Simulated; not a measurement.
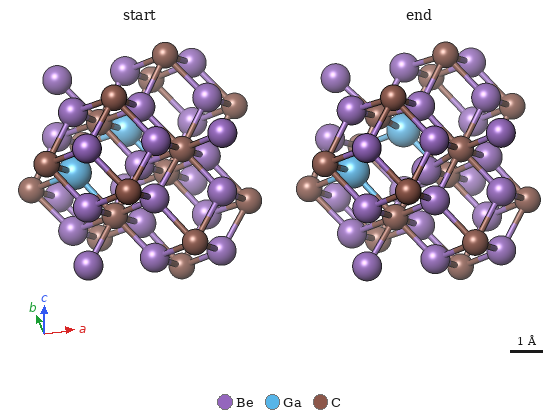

The structure of a defect cell of composition Be$_{62}$Ga$_{2}$C$_{32}$ before (left) and after (right) a relaxation, at one scale.

The picture is a ball-and-stick view of the atoms within 4.2 Å of the atom that moves most (axes of the cell of the calculation (origin shifted)), seen from a free direction.

Theory: DFT, PBEsol, PAW, plane waves. Settings: plane-wave cutoff 420 eV; k-point mesh 1 × 1 × 1; mesh shifted by (0.25, 0.25, 0.25); collinear spin; atoms relaxed in a fixed cell; force threshold 0.03 eV/Å; at most 80 steps.

### Summarise the run.

A Be atom moves most: 0.29 Å along [3 −2 −2]. Largest moves by element: Be 0.29 Å, C 0.22 Å, Ga 0.07 Å. The lattice vectors keep their values. Among the contacts that change: Be–C 1.857 → 2.272 Å, Be–C 1.911 → 2.281 Å, Be–Ga 2.087 → 2.332 Å, Be–Ga 2.151 → 2.272 Å. Among the angles between lasting bonds that change: Ga–C–Ga 110.3° → 98.9°, Be–C–Be 110.0° → 120.4°, C–Be–C 107.5° → 117.3°. The energy falls by 2.925 eV per cell of the calculation in 7 geometry steps. Largest force component: 2.9 eV/Å at the start, 0.029 eV/Å at the end. The program noted that the starting moments weren't kept. The run may lie on a higher electronic state than the lowest, so the end point isn't shown to be the ground-state structure.

Cost: the PBEsol relaxation behind this (96 atoms in its input) took 6.8 s (wall time) on one NVIDIA GB200 GPU, with 8 threads of Arm Neoverse V2. The command was `dft run in.yaml --threads 8 --pin off --max-ram 118750MiB --runs-dir r --events-out ev --progress --plain --backend cuda --devices 0, --max-vram 170GiB`. The host was shared with other jobs. The program was a development build.
